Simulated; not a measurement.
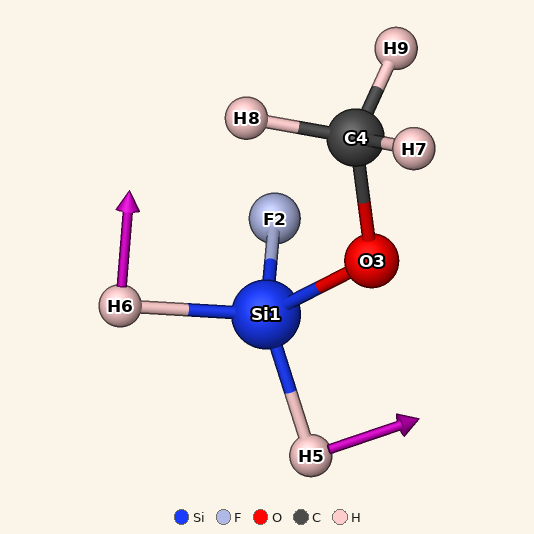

The arrows show one normal mode. Harmonic vibrations computed with RKS PBE0-D4/def2-TZVP at a stationary point of the same level.

What kind of motion is it?

Mostly H–Si–H bending.

Estimate its harmonic wavenumber.

962 cm⁻¹; it is mode 10 of 21 counted from the lowest.

Time and hardware: the PBE0-D4/def2-TZVP vibrational analysis behind this (9 atoms in its input) took 63 s of wall time on 4 threads of Arm Neoverse V1. The host was shared, and the program was a development build.
